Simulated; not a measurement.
# Amorphous C: valence band and core levels, part 6 of 7

Aim: make a small model of amorphous C and see how disorder spreads its core levels and valence spectrum.

DFT, LDA, plane-wave PAW, scalar-relativistic; PAW set soft_1.

So far. Step 5 (Dynamics at 300 K): Beyond half the shortest lattice vector, 3.4 Å, g(r) counts periodic images.

### Step 7. Valence states

First the ground state, then the DOS by atom and shell, which the cross sections turn into spectra.

Input file input.yaml:

```yaml
crystal:
  lattice:
    - [6.8554839657, 0.0, 0.0]
    - [0.0, 6.8554839657, 0.0]
    - [0.0, 0.0, 6.8554839657]
  atoms:
    - { symbol: C, position: [-0.1670740915, 0.3662950369, 0.8055386273] }
    - { symbol: C, position: [0.4634654007, 0.43174029, 0.6589816296] }
    - { symbol: C, position: [0.4329409317, 0.6183045449, 0.5668316291] }
    - { symbol: C, position: [-0.0376990315, 0.5573377576, 0.5097910403] }
    - { symbol: C, position: [0.3683436456, 0.9412950422, 0.677749224] }
    - { symbol: C, position: [0.8093878326, 0.5144313736, 0.6495797079] }
    - { symbol: C, position: [0.6840438904, 0.6024143085, 0.0878097851] }
    - { symbol: C, position: [1.0566738763, 0.3820503691, 0.433087048] }
    - { symbol: C, position: [0.8772962314, 0.9095464835, 0.2927167545] }
    - { symbol: C, position: [0.6715443922, 0.1411457461, 0.4855083656] }
    - { symbol: C, position: [0.2397402188, 1.084393445, 0.5486889329] }
    - { symbol: C, position: [0.6316420233, 1.2100174846, 0.262371963] }
    - { symbol: C, position: [0.795326883, 1.2661997185, 0.1419279951] }
    - { symbol: C, position: [0.7586869579, 0.7137009359, 0.3223583166] }
    - { symbol: C, position: [0.2405833881, 1.0062040685, 0.1873205477] }
    - { symbol: C, position: [0.3680592739, 0.8762625887, 0.0625255414] }
    - { symbol: C, position: [0.4527990125, 1.3237574797, 0.1739994981] }
    - { symbol: C, position: [0.7929202237, 0.4163334412, 1.0133976402] }
    - { symbol: C, position: [0.4570129631, 0.886952422, 0.8841586733] }
    - { symbol: C, position: [0.2392493526, 0.2562103117, 0.1244828194] }
    - { symbol: C, position: [0.1934475403, 1.2794928443, -0.1043974231] }
    - { symbol: C, position: [0.2722165539, 0.7431141981, 0.6213644768] }
    - { symbol: C, position: [1.0752987032, 0.842869166, 0.230058813] }
    - { symbol: C, position: [0.6051889563, 0.748594162, 0.4998045194] }
    - { symbol: C, position: [0.346609867, 0.6748950055, 0.1339864977] }
    - { symbol: C, position: [0.911922499, 0.8716560629, 0.6506595734] }
    - { symbol: C, position: [0.9143391507, 1.007059475, 0.8203005062] }
    - { symbol: C, position: [0.4865955493, 0.5222611141, 0.130157853] }
    - { symbol: C, position: [0.3298063607, 1.3572752822, 0.7852903561] }
    - { symbol: C, position: [0.7760512775, 1.053198628, 1.1404434639] }
    - { symbol: C, position: [0.7378221633, 0.7251322861, 0.6873868939] }
    - { symbol: C, position: [0.3339961229, 1.0238612192, 0.3878454079] }
    - { symbol: C, position: [0.073633256, 0.7259767572, 0.593142354] }
    - { symbol: C, position: [1.1318597805, 0.4160834344, 0.2537520217] }
    - { symbol: C, position: [-0.1232730186, 1.0317268923, 0.4869691288] }
    - { symbol: C, position: [-0.0014544744, 1.2110020392, 0.7794872258] }
    - { symbol: C, position: [0.1568109655, 0.6465116255, 0.2019240436] }
    - { symbol: C, position: [0.6569743596, 0.7782574777, 0.8962828803] }
    - { symbol: C, position: [0.0456686309, 1.1859368446, 0.5520202341] }
    - { symbol: C, position: [0.778171071, 0.9548415347, 0.9516642647] }
    - { symbol: C, position: [0.515683913, 0.9596814101, 0.5041863497] }
    - { symbol: C, position: [0.6638483303, 1.3371720027, 0.6345252744] }
kpoints:
  mp_grid: { grid: [2, 2, 2] }
scf:
  occupations: { method: fermi_dirac, width: 0.03 }
  n_extra_bands: 29
hamiltonian:
  xc: lda
  pseudopotentials: { kind: paw, paw: { folder: soft_1 }, xc_functional: pbe }
output:
  forces: true
  dos:
    projected:
      site_lists:
        C: [0, 1, 2, 3, 4, 5, 6, 7, 8, 9, 10, 11, 12, 13, 14, 15, 16, 17, 18, 19, 20, 21, 22, 23, 24, 25, 26, 27, 28, 29, 30, 31, 32, 33, 34, 35, 36, 37, 38, 39, 40, 41]
    de: 0.05
    e_range: [-30, 12]
    method: { smearing: { sigma: 0.15, scheme: gaussian } }
  write_density: true
  write_potential: true
  elf: true
  volumetric_format: npy
```

Started as:

```console
dft run input.yaml --threads 8 --pin off --max-ram 23552MiB --backend cpu --events-out ev --progress --plain --runs-dir out
```

Numbers of over 12 decimals in the logs are rounded to 6 here.

The program printed:

```text
[...]
Crystal: 42 atoms, lattice volume = 322.192 Å³
Basis set: ecut = 420 eV, 6355 PW (Γ)
Bands: 113, of which v1, the nominal top of the filled ones, is band 84 counted from 1 (83 counted from 0)
Symmetry: 1 space group operations
[...]
k-points: 8
[...]
SCF iter   1: F=—  HF=-10188.912454 eV  |F-HF|=—  |Δ(HF+E_count)|=         —  Δρ=1.20e-1  dr2=4.06e1  ethr=3.10e-3  ⟨swp⟩=6.0  Hψ=3613  notcnv=0  defer=136
[...]
SCF iter   9: F=-10172.282678 eV  HF=-10172.282678 eV  |F-HF|=1.72e-9  |Δ(HF+E_count)|=   2.58e-8  Δρ=2.04e-6  dr2=1.66e-8  ethr=5.95e-11  ⟨swp⟩=22.1  Hψ=8276  notcnv=0
SCF 1 converged in 9 iterations: F = -10172.282678 eV  dr2 = 1.66e-8
[...]
SCF converged after 9 iterations
Free energy (F): -10172.282678 eV
[...]
Internal energy: -10172.268007 eV  (E = F + TS)
E sigma→0 (E₀):  -10172.275342 eV
Entropy (-TS):   -0.014671 eV (-0.349 meV/atom)
Fermi energy:    8.723094 eV
[...]
--- Forces (eV/Å), atoms counted from 1 ---
  atom   1  C      0.01811886     0.01406486     0.02019572
  atom   2  C      0.01130472     0.00249441    -0.00410272
  atom   3  C     -0.01121923    -0.00146597     0.00287621
  atom   4  C      0.02577697    -0.00315003     0.01713628
  atom   5  C     -0.00392593     0.00688530    -0.00614804
  atom   6  C     -0.01153441    -0.02074750    -0.00889335
  atom   7  C      0.00458172     0.00372330     0.01039578
  atom   8  C     -0.00048559     0.01090320    -0.01179335
  atom   9  C     -0.00045427    -0.01028856    -0.00424575
  atom  10  C      0.00339230    -0.00753893     0.00781579
  atom  11  C      0.00918416    -0.01099483     0.00479731
  atom  12  C     -0.00620407    -0.00581153    -0.00793649
  atom  13  C      0.00739486    -0.00486922    -0.00314809
  atom  14  C     -0.00582346     0.00776299    -0.01724166
  atom  15  C     -0.00144063     0.00077365     0.00083529
  atom  16  C      0.01011451    -0.00245309    -0.00981863
  atom  17  C      0.00363595    -0.00078558     0.00432725
  atom  18  C      0.00222931     0.00214843    -0.00624944
  atom  19  C     -0.00074414    -0.00228414     0.00884178
  atom  20  C     -0.00515739    -0.00298582    -0.00377203
  atom  21  C      0.00524165     0.00502440     0.00513930
  atom  22  C      0.01281922     0.00481521    -0.00136342
  atom  23  C     -0.00811529     0.00890079     0.00338902
  atom  24  C      0.00285385    -0.00152869     0.00920140
  atom  25  C      0.00466992    -0.00048533    -0.00032855
  atom  26  C      0.00654829    -0.00781841     0.00628590
  atom  27  C     -0.00397992     0.00026182     0.01159511
  atom  28  C     -0.00092945    -0.00034585    -0.00246851
  atom  29  C     -0.00679619    -0.00091230     0.00290166
  atom  30  C     -0.00479110     0.00087360     0.00719853
  atom  31  C     -0.00673892     0.00258161    -0.00888821
  atom  32  C     -0.00491925     0.00219738    -0.00487041
  atom  33  C     -0.01481881    -0.00545723    -0.00878930
  atom  34  C     -0.00563661    -0.00421347     0.00523336
  atom  35  C      0.00406161     0.01403224    -0.00035793
  atom  36  C     -0.00909859    -0.00223144    -0.00125799
  atom  37  C     -0.00523883    -0.00650043     0.00608167
  atom  38  C     -0.00212760     0.00862742    -0.00505823
  atom  39  C     -0.00799902    -0.00354419    -0.00412395
  atom  40  C      0.00201225     0.00167402    -0.00647688
  atom  41  C      0.00621206     0.00124733     0.00682300
  atom  42  C     -0.01198488     0.00740300    -0.01374129
  max |Σ_I F_I| component: 1.76e-5 eV/Å
--- Band table (eV; the first three rows and the last of 8) ---
  k-point 0: bands = [... 80 lower, 7.3051, 7.4902, 7.7744, 8.5732, 9.2236, 10.0699, 10.2529, 10.3798, ... 25 higher]
  k-point 1: bands = [... 80 lower, 7.3117, 7.6694, 8.1919, 8.6731, 9.3077, 9.8669, 10.1859, 10.4488, ... 25 higher]
  k-point 2: bands = [... 80 lower, 7.2464, 7.3855, 7.9685, 8.5289, 9.1038, 9.6512, 10.0600, 10.3503, ... 25 higher]
  k-point 7: bands = [... 80 lower, 7.4264, 7.6794, 8.0267, 8.4780, 9.0987, 9.8116, 9.9925, 10.3676, ... 25 higher]
```

Run time: 4.8 s. Hardware: 8 threads of Arm Neoverse V1, shared host; peak memory 1.6 GiB.

This step gave:

```
zero of energy                                 : Fermi level
share of occupied states in no projected shell : 0.004 of the occupied states in the window
DOS at the Fermi level                         : 3.967 states/eV/cell
```

The DOS has structure finer than the step of the table below, so its rows give means over 2 eV, whole bins alone (the curve runs from -22.1 to 6.67 eV). Peaks (eV: height): total -9.0: 13.8, -7.5: 14.7, -6.7: 14.5, -6.1: 17.9, -5.1: 16.1, 4.0: 10.2, 4.7: 12.5; C 2p -9.0: 11.4, -7.5: 13.1, -6.7: 13.2, -6.1: 16.4, -5.1: 15.1, -1.9: 9.16, 4.7: 9.02; C 2s -19.4: 3.91, -18.6: 3.81, -17.8: 4.38, -17.2: 4.45, -16.7: 4.35, -15.1: 5.35, -14.4: 4.21.

DOS against E, zero at the Fermi level; means over each step; values in states/eV/cell:

```tsv
E (eV)	total	C 2p	C 2s
-20	2.17	0.520	1.63
-18	5.00	1.68	3.27
-16	6.48	2.62	3.81
-14	6.54	3.20	3.30
-12	7.11	4.45	2.60
-10	8.38	6.38	1.93
-8	11.3	9.81	1.45
-6	13.8	12.7	1.04
-4	13.3	12.6	0.641
-2	7.80	7.41	0.339
0	3.39	3.19	0.159
2	6.68	5.81	0.632
4	8.67	6.50	1.61
```

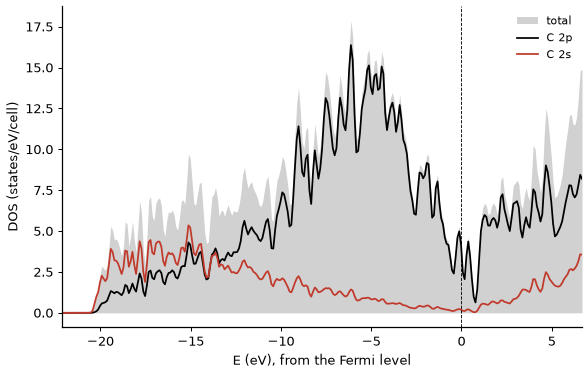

DOS against E.

This run's widths, added to any smearing of the DOS itself: Gaussian 0.15 eV, Lorentzian 0.05 eV. Table of intensity by binding energy, zero at the Fermi level; values in % of the maximum within 13 eV:

```tsv
binding energy (eV)	21.2 eV	40.8 eV	150 eV	1486.7 eV	9251.7 eV
0	14.7	14.4	13.0	4.92	3.69
2	55.4	54.4	49.3	18.6	14.0
4	78.2	76.8	69.6	26.5	19.9
6	91.3	91.3	91.1	47.5	40.4
8	59.6	61.4	70.6	49.6	45.7
10	46.7	51.1	72.6	68.0	66.0
12	-	45.9	84.9	98.5	98.4
14	-	27.0	62.6	82.1	83.3
16	-	31.1	80.9	112	114
18	-	23.1	65.7	93.6	95.7
20	-	11.0	38.2	57.8	59.4
22	-	0.107	0.268	0.365	0.371
```

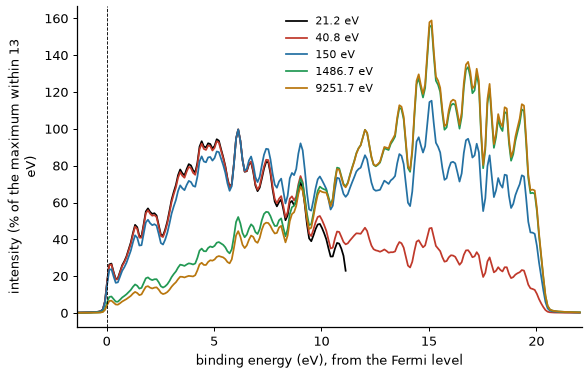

Intensity, plotted against binding energy.

Maxima picked by a test of local sharpness, so broad peaks and shoulders can be missing; peaks within 0.45 eV of a curve's cut are left out. Valence peaks, by row, the first 40 of 70 rows:

```tsv
photon energy (eV)	binding energy (eV)	height (% of the maximum within 13 eV)	main shell	its share (%)
21.2	9.9	48.69	C 2p	93.6
21.2	9.05	71.09	C 2p	95.45
21.2	8.6	61.46	C 2p	95.94
21.2	8.1	62.05	C 2p	96.4
21.2	7.5	82.68	C 2p	97.25
21.2	6.7	82.34	C 2p	97.66
21.2	6.1	100	C 2p	97.95
21.2	5.15	94.94	C 2p	98.54
21.2	4.75	92.64	C 2p	98.63
21.2	4.4	93.63	C 2p	98.68
21.2	3.85	81.08	C 2p	98.89
21.2	3.45	78	C 2p	98.87
21.2	2.25	54.28	C 2p	98.86
21.2	1.9	57.1	C 2p	98.85
40.8	9.9	52.97	C 2p	82.85
40.8	9.05	74.61	C 2p	87.42
40.8	8.6	63.91	C 2p	88.66
40.8	8.1	63.95	C 2p	89.87
40.8	7.5	83.83	C 2p	92.13
40.8	6.7	82.82	C 2p	93.24
40.8	6.1	100	C 2p	94.06
40.8	5.15	93.86	C 2p	95.7
40.8	4.75	91.42	C 2p	95.97
40.8	4.4	92.3	C 2p	96.12
40.8	3.85	79.6	C 2p	96.73
40.8	3.45	76.61	C 2p	96.65
40.8	2.25	53.32	C 2p	96.62
40.8	1.9	56.1	C 2p	96.61
150	17.8	86.76	C 2s	88.08
150	17.25	92.86	C 2s	87.43
150	16.8	94.97	C 2s	87.26
150	15.1	117.1	C 2s	83.43
150	14.5	96.09	C 2s	82.13
150	13.65	86.69	C 2s	79.12
150	12.05	86	C 2s	70.17
150	9.05	92.45	C 2p	55.45
150	7.45	89.67	C 2p	67.68
150	6.7	85.24	C 2p	71.2
150	6.1	100	C 2p	73.92
150	5.15	88.3	C 2p	79.96
```

The intensity has structure finer than the step of the table below, so its rows give means over 2 eV, whole bins alone (the curve runs from -22.1 to 1.38 eV). Peaks (eV: height): C K -9.0: 69.3, -7.4: 83.2, -6.1: 99.9, -5.1: 97.3; C K, E along x -9.0: 65.8, -6.1: 91.7, -5.2: 99.0, -1.9: 58.4; C K, E along y -9.0: 73.1, -7.5: 86.1, -6.1: 107, -5.1: 99.1; C K, E along z -9.0: 69.0, -7.4: 81.7, -6.1: 101, -4.4: 103.

Shapes are the site's partial DOS without matrix elements, which overweights lines from ligand s bands. Table of intensity by emission energy less the core level's binding energy, zero at the Fermi level; means over each step; values in % of the unpolarised maximum:

```tsv
emission energy less the core level's binding energy (eV)	C K	C K, E along x	C K, E along y	C K, E along z
-20	3.67	3.70	3.62	3.68
-18	11.6	11.0	13.1	10.6
-16	17.8	18.4	19.0	16.0
-14	22.1	23.5	22.3	20.4
-12	30.5	31.1	31.5	29.1
-10	43.5	42.4	46.4	41.7
-8	67.0	66.5	70.2	64.2
-6	86.1	85.2	88.8	84.2
-4	84.8	85.1	79.5	89.7
-2	50.6	50.2	47.7	53.8
0	13.9	13.9	8.78	18.2
```

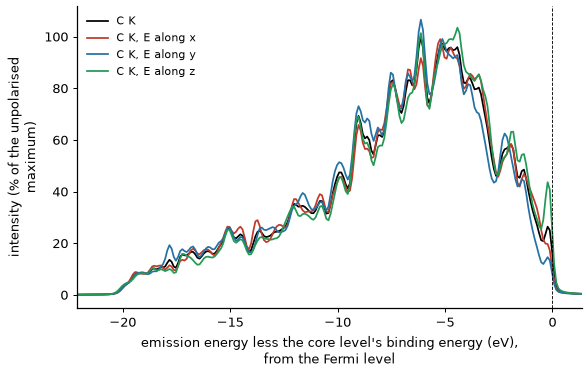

Intensity against emission energy less the core level's binding energy.

Window up to 6.7 eV. Shell moments, by row:

```tsv
element	shell	occupied states an atom	centre of occupied part (eV)	rms width of occupied part (eV)	centre up to the window's top (eV)	rms width up to the window's top (eV)
C	2s	0.9572	-13.43	4.463	-10.2	8.043
C	2p	3.014	-7.325	4.384	-4.734	6.129
```

Shapes are the site's partial DOS without matrix elements, which overweights lines from ligand s bands. Emission peaks, by row:

```tsv
line	energy (eV)	height (%)
C K	-7.45	83.54
C K	-6.7	83.68
C K	-6.1	100
C K	-5.15	97.62
C K	-4.75	95.99
C K	-4.45	96.03
C K	-3.85	84.22
C K	-3.45	80.49
C K, E along x	-9	66.01
C K, E along x	-7.45	82.75
C K, E along x	-6.7	88.06
C K, E along x	-6.1	91.97
C K, E along x	-5.25	99.18
C K, E along x	-4.75	95.96
C K, E along x	-3.8	85.8
C K, E along x	-3.45	85.53
C K, E along y	-9	73.14
C K, E along y	-8.6	68.68
C K, E along y	-7.5	86.73
C K, E along y	-6.7	85.91
C K, E along y	-6.1	106.8
C K, E along y	-5.15	99.23
C K, E along y	-4.45	93.17
C K, E along y	-3.9	82.01
C K, E along z	-9.05	69.41
C K, E along z	-8.05	58.01
C K, E along z	-7.4	81.77
C K, E along z	-6.15	101.5
C K, E along z	-4.75	99.27
C K, E along z	-4.4	103.8
C K, E along z	-3.45	85.41
C K, E along z	-1.85	64.03
```

The broadened DOS, unweighted empty DOS has structure finer than the step of the table below, so its rows give means over 0.5 eV, whole bins alone (the curve runs from -0.925 to 6.08 eV). Peaks (eV: height): 4.78: 10.4.

Table of broadened DOS, unweighted empty DOS by E, zero at the Fermi level; means over each step:

```tsv
E (eV)	broadened DOS, unweighted empty DOS (states/eV/cell)
-0.5	0.0978
0.0	1.57
0.5	2.70
1.0	4.01
1.5	6.25
2.0	6.84
2.5	7.00
3.0	7.32
3.5	7.36
4.0	8.56
4.5	9.60
5.0	9.22
5.5	8.66
```

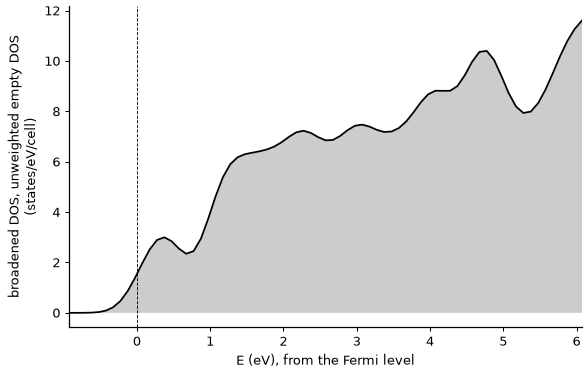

Broadened DOS, unweighted empty DOS, plotted against E.

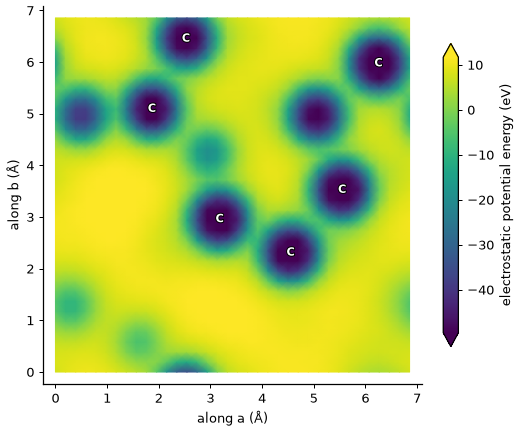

Electrostatic potential energy in the ab plane at fractional z = 0.650, with atoms of C within 0.2 Å of it. With pseudopotentials it is smooth inside the atoms' cores, unlike the true potential.

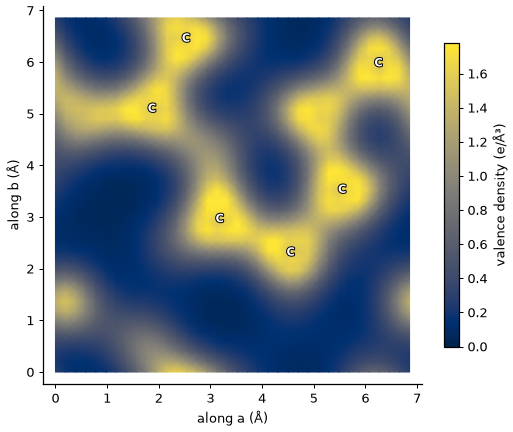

Valence density in the ab plane at fractional z = 0.650, with atoms of C within 0.2 Å of it. It is the smooth field of the valence electrons, not physical close to the nuclei.

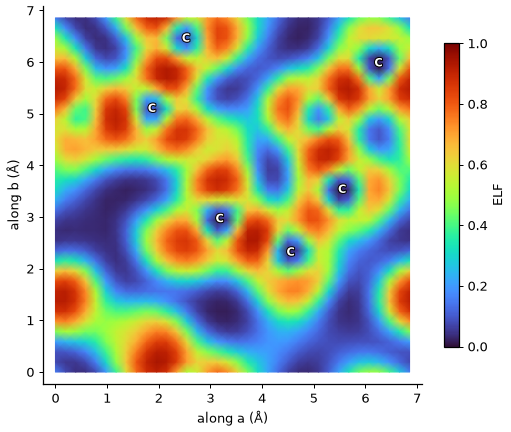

ELF in the ab plane at fractional z = 0.650, with atoms of C within 0.2 Å of it. It is the smooth field of the valence electrons, not physical close to the nuclei.

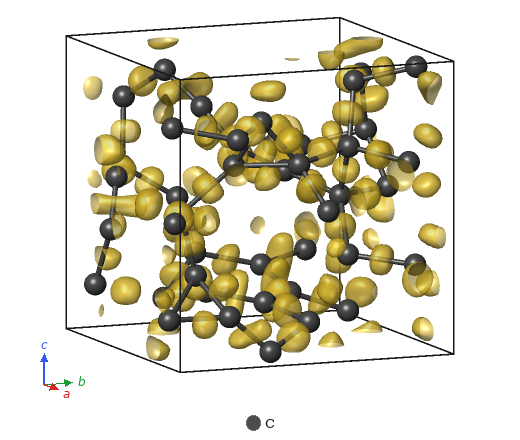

Surface of ELF = 0.85.

Recipe: projected DOS times atomic cross section and asymmetry factor (unpolarised light, 90° from the beam), occupied states only, Fermi edge at 300 K, a Lorentzian width of 0.05 eV growing by 0 eV per eV of binding energy, and a resolution of 0.15 eV. Curves are cut 10 eV under the photon energy, above any shell that the free atom's threshold puts out of reach, or at the lower edge of the window: 11.2 eV at 21.2 eV, 22.1 eV at 40.8 eV, 22.1 eV at 150 eV, 22.1 eV at 1486.7 eV and 22.1 eV at 9251.7 eV. Matrix elements of the solid and inelastic losses aren't modelled, nor non-dipole terms, which matter above 3 keV.

How the area divides among the shells (%):

```tsv
shell	21.2 eV	40.8 eV	150 eV	1486.7 eV	9251.7 eV
C 2s	2.6	18.7	56.2	93.4	98.9
C 2p	97.4	81.3	43.8	6.6	1.1
```

The largest force component on a free atom is 0.026 eV/Å, so the atoms are at rest for these settings too. At the Fermi level the DOS is 3.97 states/eV a cell, and on the broadened curves C 2p holds 94 % of the total there.

(Continued in part 7 of 7.)

[Logs are printed without paths, hosts, clocks, repeated set-up lines and the standing remarks that a program may print on its own settings, such as how far it seeks lower states.]

[Hosts, paths, dates, database ids (printed as entryN), source tags and the programs' standing remarks are cut or masked in the printed files.]

[Maps of the electrostatic potential energy from the program leave out the sawtooth potential of an applied field or a dipole correction, so their vacuum need not be flat; work functions include it.]
